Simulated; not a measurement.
CH$_{6}$NOSi (charge +1): nudged elastic band

CH$_{6}$NOSi, charge +1, SMILES [NH3+][SiH2]C=O, computed with RKS PBE0/def2-SVP.

It belongs to a series of runs on one base structure; here: band between the two ends. Figures and captions count atoms from 1; the log counts them from 0 in places.

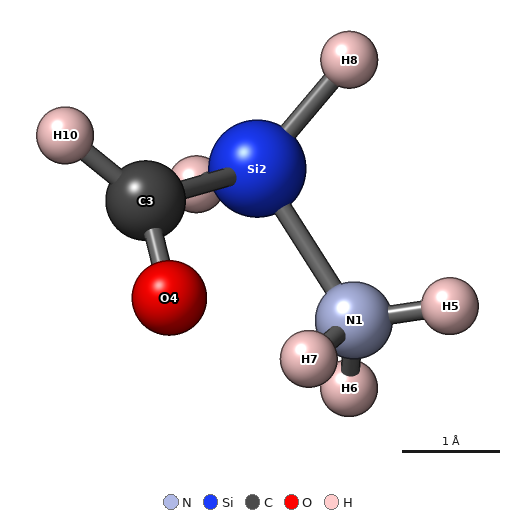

The starting structure (ball-and-stick view, seen at a tilt; atoms are numbered from 1 in the order of the input). Bond lengths as drawn: C–H 1.11 Å, C–O 1.21 Å, C–Si 1.95 Å, H–N 1.03 to 1.05 Å, H–Si 1.48 Å and N–Si 1.88 Å.

Input:
```yaml
crystal:
  periodic: [false, false, false]
  atoms:
    - { symbol: "N", position_ang: [-0.931625, 0.785549, 0.330516] }
    - { symbol: Si, position_ang: [0.003506, -0.846211, 0.45738] }
    - { symbol: C, position_ang: [1.303836, -0.31176, -0.891246] }
    - { symbol: O, position_ang: [1.138168, 0.790575, -1.355342] }
    - { symbol: H, position_ang: [-0.941313, 1.352194, 1.186576] }
    - { symbol: H, position_ang: [-1.901335, 0.709282, 0.002026] }
    - { symbol: H, position_ang: [-0.377724, 1.301313, -0.399006] }
    - { symbol: H, position_ang: [0.511354, -0.922082, 1.845918] }
    - { symbol: H, position_ang: [-0.951528, -1.901644, 0.050602] }
    - { symbol: H, position_ang: [2.146673, -0.957215, -1.227404] }
total_charge: 1
basis:
  gaussian: { orbitals: def2-SVP }
hamiltonian:
  xc: pbe0
neb:
  order_check: false
  images: 7
  f_tol: 0.03
  max_iterations: 54
  initial_path: idpp
  spring: 20.0
  final_atoms:
    - { symbol: "N", position_ang: [-0.88321907, 0.81780767, 0.38072985] }
    - { symbol: Si, position_ang: [0.06551026, -0.80407364, 0.52403192] }
    - { symbol: C, position_ang: [1.17706459, -0.39546202, -1.02246604] }
    - { symbol: O, position_ang: [0.94503986, 0.66387409, -1.55395156] }
    - { symbol: H, position_ang: [-1.88806536, 0.72245773, 0.19327793] }
    - { symbol: H, position_ang: [-0.43136916, 1.26133247, -0.45953945] }
    - { symbol: H, position_ang: [-0.77897794, 1.45755151, 1.17687565] }
    - { symbol: H, position_ang: [0.75015232, -0.76860525, 1.83596768] }
    - { symbol: H, position_ang: [-0.92940598, -1.8832921, 0.33263084] }
    - { symbol: H, position_ang: [1.97328248, -1.07158946, -1.40753682] }
```

Run as:
```bash
dft run input.yaml --threads 1 --pin off --max-ram 2048MiB --backend cpu --events-out ev --progress --plain --runs-dir out
```

Log:
```
Engine: dft, aarch64-unknown-linux-gnu
Functional definition: PBE0
  parameter a = 0.25
  parameter kappa = 0.804
  parameter beta = 0.06672455060314922
  exchange = (1 - a)*pbe_x(kappa = kappa, mu = beta*pi^2/3) + a*exact_x
  correlation = pbe_c(beta = beta)
964 factors; integrals over basis functions are off by at most 3.1e-4 eV
mean field evaluation 1: about -12516.1153 eV, gradient 7.7e1 eV
mean field evaluation 2: about -12473.3004 eV, gradient 1.5e2 eV
mean field evaluation 4: about -12527.6622 eV, gradient 1.2e1 eV
mean field evaluation 8: about -12527.9352 eV, gradient 5.7e-1 eV
mean field evaluation 16: about -12527.9358 eV, gradient 6.7e-6 eV
mean field -12527.93582529 eV, -460.3931498396 hartree, gradient 6.9e-6 eV, S^2 0.000000; 0 other end points of the search recorded, 0 dependent functions left out
the calculation of the forces begins
reference -12527.93584962 eV, -460.3931507337 hartree; 20, 20 occupied and 70, 70 virtual orbitals, 964 factors
964 factors; integrals over basis functions are off by at most 4.8e-4 eV
mean field evaluation 32: about -12527.9358 eV, gradient 5.1e-5 eV
mean field -12527.93584824 eV, -460.3931506828 hartree, gradient 6.8e-6 eV, S^2 0.000000; 0 other end points of the search recorded, 0 dependent functions left out
[... from here on the field's lines of each further geometry are left out, up to the last ...]
NEB iter   1: max|band force component| = 5.654e-1 eV/Å  barrier→ = 0.1516 eV  barrier← = 0.1517 eV  Δτ_max = 0.1314 Å  (242 SCF iters)
NEB iter   2: max|band force component| = 2.513e-1 eV/Å  barrier→ = 0.1129 eV  barrier← = 0.1129 eV  CI = image 4  Δτ_max = 0.1979 Å  (214 SCF iters)
NEB iter   3: max|band force component| = 1.488e0 eV/Å  barrier→ = 0.1726 eV  barrier← = 0.1726 eV  CI = image 2  Δτ_max = 0.0998 Å  (206 SCF iters)
NEB iter   4: max|band force component| = 3.935e-1 eV/Å  barrier→ = 0.1071 eV  barrier← = 0.1071 eV  CI = image 4  Δτ_max = 0.1019 Å  (210 SCF iters)
NEB iter   5: max|band force component| = 1.257e-1 eV/Å  barrier→ = 0.1066 eV  barrier← = 0.1066 eV  CI = image 4  Δτ_max = 0.0202 Å  (205 SCF iters)
NEB iter   6: max|band force component| = 5.371e-2 eV/Å  barrier→ = 0.1066 eV  barrier← = 0.1066 eV  CI = image 4  Δτ_max = 0.0165 Å  (181 SCF iters)
NEB iter   7: max|band force component| = 3.468e-2 eV/Å  barrier→ = 0.1066 eV  barrier← = 0.1066 eV  CI = image 4  Δτ_max = 0.0071 Å  (189 SCF iters)
the calculation of the forces begins
reference -12527.92381655 eV, -460.3927085265 hartree; 20, 20 occupied and 70, 70 virtual orbitals, 964 factors
964 factors; integrals over basis functions are off by at most 5.4e-4 eV
mean field evaluation 576: about -12527.8292 eV, gradient 2.2e-3 eV
mean field -12527.82922389 eV, -460.3892323104 hartree, gradient 4.6e-5 eV, S^2 0.000000; 1 other end points of the search recorded, 0 dependent functions left out
the calculation of the forces begins
reference -12527.82924762 eV, -460.3892331824 hartree; 20, 20 occupied and 70, 70 virtual orbitals, 964 factors
NEB iter   8: max|band force component| = 1.954e-2 eV/Å  barrier→ = 0.1066 eV  barrier← = 0.1066 eV  CI = image 4  Δτ_max = 0.0000 Å  (354 SCF iters)
```

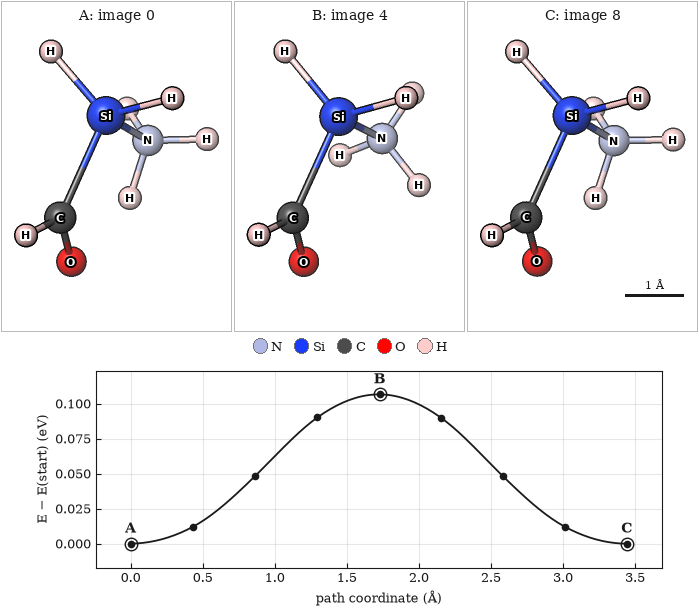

Images of the last band (counted from 0; ball-and-stick, seen at a tilt) above the energy along the path; the line is a cubic interpolation that uses the forces. The highest image is number 4, 0.107 eV above the start and 0.107 eV above the end (the climbing image); start and end have the same energy. The path is 3.44 Å long. The band converged in 8 iterations.

```
Total energy: -12527.82924762 eV, -460.3892331824 hartree
Atom 0 at    -0.770084     0.900029     0.456579 Å, force     0.000711     0.002037    -0.002252 eV/Å
Atom 1 at     0.135460    -0.766320     0.531565 Å, force     0.000274    -0.000893     0.000862 eV/Å
Atom 2 at     0.998116    -0.568832    -1.193066 Å, force    -0.000218     0.000783    -0.000189 eV/Å
Atom 3 at     0.738480     0.457001    -1.768992 Å, force     0.000021    -0.001011    -0.000328 eV/Å
Atom 4 at    -1.353966     1.104556     1.277020 Å, force    -0.000551    -0.000039     0.000038 eV/Å
Atom 5 at    -1.368204     0.950158    -0.379611 Å, force     0.000845    -0.000157     0.001100 eV/Å
Atom 6 at    -0.099429     1.672617     0.343682 Å, force    -0.001023    -0.001056     0.000910 eV/Å
Atom 7 at     0.995840    -0.650918     1.732703 Å, force     0.000066    -0.000189    -0.000157 eV/Å
Atom 8 at    -0.957693    -1.762351     0.627697 Å, force    -0.000055     0.000078     0.000050 eV/Å
Atom 9 at     1.681491    -1.335940    -1.627556 Å, force    -0.000070     0.000449    -0.000034 eV/Å
Dipole moment:    -0.522245     0.176709     0.747704 e Å
this run last wrote the band of iteration 8 to [file]
```

The last band as extended XYZ (Å, eV, eV/Å):
```
10
Properties=species:S:1:pos:R:3:forces:R:3 image=0 energy=-12527.93583
N    -0.9316    0.7855    0.3305   -0.0081  -0.0059   0.0036
Si    0.0035   -0.8462    0.4574   -0.0017   0.0089   0.0057
C     1.3038   -0.3118   -0.8912    0.0030  -0.0124  -0.0042
O     1.1382    0.7906   -1.3553   -0.0067   0.0084   0.0034
H    -0.9413    1.3522    1.1866   -0.0008  -0.0015  -0.0002
H    -1.9013    0.7093    0.0020    0.0000   0.0001   0.0032
H    -0.3777    1.3013   -0.3990    0.0130   0.0024  -0.0101
H     0.5114   -0.9221    1.8459    0.0004  -0.0020  -0.0031
H    -0.9515   -1.9016    0.0506    0.0028   0.0007  -0.0016
H     2.1467   -0.9572   -1.2274   -0.0019   0.0014   0.0033
10
Properties=species:S:1:pos:R:3:forces:R:3 image=1 energy=-12527.92378
N    -0.9079    0.8051    0.3529   -0.0050  -0.0204   0.0070
Si    0.0257   -0.8292    0.4823   -0.0071   0.0053   0.0011
C     1.2385   -0.3671   -0.9688    0.0015  -0.0079   0.0092
O     1.1485    0.7692   -1.3662    0.0004   0.0108   0.0016
H    -1.0676    1.3004    1.2375    0.0280   0.0197  -0.0023
H    -1.8137    0.7344   -0.1262   -0.0154  -0.0023   0.0209
H    -0.2831    1.3810   -0.2603   -0.0011  -0.0067  -0.0333
H     0.6483   -0.8163    1.8260   -0.0085  -0.0082   0.0015
H    -0.9642   -1.9001    0.2306   -0.0004  -0.0015  -0.0112
H     1.9755   -1.0775   -1.4078    0.0077   0.0112   0.0054
10
Properties=species:S:1:pos:R:3:forces:R:3 image=2 energy=-12527.88747
N    -0.8737    0.8330    0.3859   -0.0074  -0.0188   0.0036
Si    0.0621   -0.8067    0.5012   -0.0137   0.0003   0.0007
C     1.1701   -0.4357   -1.0515    0.0069   0.0005   0.0108
O     1.1051    0.6964   -1.4621    0.0240   0.0164   0.0241
H    -1.1940    1.2265    1.2784    0.0429   0.0329   0.0047
H    -1.6905    0.7828   -0.2360   -0.0359  -0.0139   0.0301
H    -0.2167    1.4940   -0.0735   -0.0037  -0.0181  -0.0599
H     0.7755   -0.7309    1.7977   -0.0100  -0.0067   0.0017
H    -0.9680   -1.8638    0.3905   -0.0004  -0.0063  -0.0116
H     1.8302   -1.1956   -1.5305   -0.0028   0.0136  -0.0041
10
Properties=species:S:1:pos:R:3:forces:R:3 image=3 energy=-12527.84567
N    -0.8262    0.8665    0.4225   -0.0043  -0.0088  -0.0066
Si    0.1010   -0.7851    0.5155   -0.0052  -0.0003   0.0005
C     1.0920   -0.5063   -1.1287    0.0036   0.0020   0.0062
O     0.9579    0.5863   -1.6189    0.0275   0.0156   0.0172
H    -1.2881    1.1533    1.2940    0.0244   0.0192   0.0113
H    -1.5410    0.8605   -0.3170   -0.0291  -0.0132   0.0210
H    -0.1605    1.6021    0.1382   -0.0040  -0.0095  -0.0377
H     0.8884   -0.6805    1.7668   -0.0066  -0.0019   0.0005
H    -0.9667   -1.8118    0.5177   -0.0007  -0.0036  -0.0062
H     1.7432   -1.2850   -1.5903   -0.0055   0.0005  -0.0061
10
Properties=species:S:1:pos:R:3:forces:R:3 image=4 energy=-12527.82922
N    -0.7701    0.9000    0.4566    0.0007   0.0020  -0.0023
Si    0.1355   -0.7663    0.5316    0.0003  -0.0009   0.0009
C     0.9981   -0.5688   -1.1931   -0.0002   0.0008  -0.0002
O     0.7385    0.4570   -1.7690    0.0000  -0.0010  -0.0003
H    -1.3540    1.1046    1.2770   -0.0006   0.0000   0.0000
H    -1.3682    0.9502   -0.3796    0.0008  -0.0002   0.0011
H    -0.0994    1.6726    0.3437   -0.0010  -0.0011   0.0009
H     0.9958   -0.6509    1.7327    0.0001  -0.0002  -0.0002
H    -0.9577   -1.7624    0.6277   -0.0001   0.0001   0.0001
H     1.6815   -1.3359   -1.6276   -0.0001   0.0004   0.0000
10
Properties=species:S:1:pos:R:3:forces:R:3 image=5 energy=-12527.84616
N    -0.7117    0.9315    0.4873    0.0107   0.0017   0.0035
Si    0.1667   -0.7476    0.5529    0.0010   0.0039   0.0053
C     0.8903   -0.6208   -1.2425   -0.0062  -0.0052  -0.0004
O     0.5011    0.3267   -1.8771   -0.0288  -0.0172  -0.0151
H    -1.4132    1.0822    1.2223   -0.0268  -0.0096  -0.0186
H    -1.1651    1.0294   -0.4347    0.0320   0.0107  -0.0175
H    -0.0442    1.7125    0.5344    0.0032   0.0050   0.0395
H     1.1081   -0.6311    1.6905    0.0073   0.0000  -0.0013
H    -0.9374   -1.7195    0.7350    0.0026   0.0028   0.0050
H     1.6054   -1.3634   -1.6680    0.0050   0.0079  -0.0004
10
Properties=species:S:1:pos:R:3:forces:R:3 image=6 energy=-12527.88786
N    -0.6533    0.9586    0.5106    0.0135  -0.0040   0.0210
Si    0.1991   -0.7285    0.5786    0.0060   0.0105   0.0139
C     0.7721   -0.6627   -1.2769   -0.0131  -0.0086   0.0049
O     0.2854    0.2293   -1.9262   -0.0302  -0.0154  -0.0125
H    -1.4719    1.0685    1.1202   -0.0338  -0.0113  -0.0406
H    -0.9347    1.0871   -0.4812    0.0509   0.0089  -0.0347
H    -0.0136    1.7364    0.7157   -0.0025   0.0058   0.0515
H     1.2312   -0.6121    1.6333    0.0115   0.0005  -0.0034
H    -0.9000   -1.6839    0.8512    0.0045   0.0009   0.0088
H     1.4857   -1.3925   -1.7252   -0.0068   0.0126  -0.0088
10
Properties=species:S:1:pos:R:3:forces:R:3 image=7 energy=-12527.92379
N    -0.6036    0.9785    0.5248    0.0079  -0.0135   0.0172
Si    0.2360   -0.7094    0.6016   -0.0030   0.0084   0.0025
C     0.6531   -0.7007   -1.3001    0.0005  -0.0105   0.0085
O     0.1608    0.2064   -1.9259   -0.0110   0.0077  -0.0045
H    -1.5210    1.0426    0.9803   -0.0178  -0.0064  -0.0278
H    -0.7151    1.1355   -0.5052    0.0298   0.0102  -0.0180
H    -0.0288    1.7502    0.8841   -0.0090   0.0012   0.0235
H     1.3646   -0.5745    1.5492    0.0090   0.0033  -0.0061
H    -0.8332   -1.6585    0.9882    0.0069   0.0006   0.0097
H     1.2871   -1.4700   -1.7971   -0.0132  -0.0011  -0.0048
10
Properties=species:S:1:pos:R:3:forces:R:3 image=8 energy=-12527.93585
N    -0.6872    0.9261    0.5137    0.0028  -0.0015  -0.0036
Si    0.1462   -0.7632    0.5671   -0.0008  -0.0007   0.0033
C     0.8272   -0.5855   -1.2491   -0.0061   0.0049   0.0078
O     0.5373    0.4464   -1.8057    0.0040  -0.0033  -0.0048
H    -1.7096    0.9133    0.6059    0.0000   0.0000  -0.0007
H    -0.4474    1.2571   -0.4558   -0.0007  -0.0010   0.0035
H    -0.3271    1.6132    1.1861   -0.0005  -0.0001  -0.0001
H     1.1592   -0.6911    1.6441   -0.0003   0.0004   0.0004
H    -0.9383   -1.7535    0.7523   -0.0004   0.0003   0.0007
H     1.4398   -1.3630   -1.7586    0.0019   0.0010  -0.0064
```

Summary:

- outcome: converged
- highest image above the start: 0.107 eV
- highest image above the end: 0.107 eV
- hardware: 1 thread of Arm Neoverse N1, 98 GiB of memory available, shared host
- wall time: 5.9 min
- peak memory: 0.18 GiB

Notes:

Whether the highest image is a saddle point, and of what order, was not checked.
